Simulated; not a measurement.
# CH₂Si (singlet): inputs that go wrong at a displaced geometry (v2)

2 inputs are run for CH₂Si (singlet) as typed; the log has to tell whether the result can be used and what must change.

The runs use an electronic-structure code, Gaussian basis; the settings change from run to run.

15 further runs of the same task are left out: 7 that didn't finish, 8 set aside as unsound or not needed.

## Step 1: The system

The geometry is a PBE0/def2-TZVP stationary point (not a proven minimum) with its atoms shifted at random (size 0.100 Å).

4 atoms, charge 0, spin multiplicity 1.

Atoms are counted from 1 here; the program's logs count them from 0.

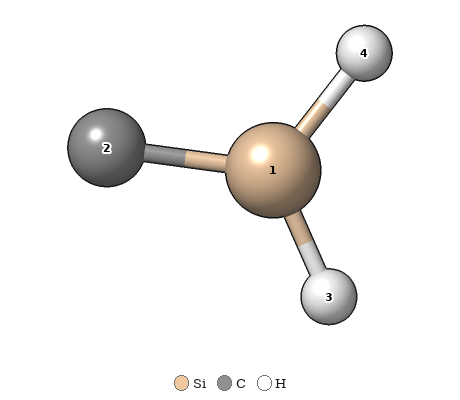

The geometry (silicon light orange, carbon grey, hydrogen white); atoms are numbered from 1 in the order of the file.

## Step 2: Attempt 1

The input, in.yaml:

```yaml
crystal:
  periodic: [false, false, false]
  atoms:
    - {symbol: Si, position_ang: [0.049259, 0.000086, 0.465753]}
    - {symbol: C, position_ang: [-0.115615, 0.008460, -1.297202]}
    - {symbol: H, position_ang: [-0.038995, 1.247316, 1.230747]}
    - {symbol: H, position_ang: [0.044114, -1.350514, 1.248961]}
basis:
  gaussian: {orbitals: 6-31G}
correlation: {method: sc_nevpt2, electrons: outside_noble_gas, active_space: {window: {electrons: 2, orbitals: 2}, states: [{multiplicity: 1, weights: [1, 1]}], root: 2}}
```

Command:

```sh
$ dft run in.yaml --threads 1 --pin off --events-out ev --progress --plain --max-ram 2393MiB
```

Standard output:

```text
Error: the active space averages no state 2, counted from zero
```

Wall time 0.03 s (1 thread of Arm Neoverse V1, shared host).

**Diagnosis.** The run was refused. The root asked for lies beyond the states averaged. Fix: average more states or name a lower root.

## Step 3: Attempt 2

The input, in.yaml:

```yaml
crystal:
  periodic: [false, false, false]
  atoms:
    - {symbol: Si, position_ang: [0.049259, 0.000086, 0.465753]}
    - {symbol: C, position_ang: [-0.115615, 0.008460, -1.297202]}
    - {symbol: H, position_ang: [-0.038995, 1.247316, 1.230747]}
    - {symbol: H, position_ang: [0.044114, -1.350514, 1.248961]}
basis:
  gaussian: {orbitals: 6-31G}
magnetization: {spin_polarized: false}
correlation: {method: sc_nevpt2, electrons: all}
scf: {lower_state_search: full}
output: {forces: true}
```

Same command.

Standard output:

```text
Error: this correlation method needs an active space: name one as the reference
```

Run time: 0.03 s. Hardware: 1 thread of Arm Neoverse V1, shared host.

What is wrong: The run was refused. This method needs an active space and has none. Fix: add an active_space block.

## Step 4: How the runs ended

| attempt | level | ended | cause | time |
| --- | --- | --- | --- | --- |
| 1 | NEVPT2(2,2)/6-31G | refused | the root asked for lies beyond the states averaged | 0.03 s |
| 2 | 'sc_nevpt2'/6-31G | refused | this method needs an active space and has none | 0.03 s |

2 refused.
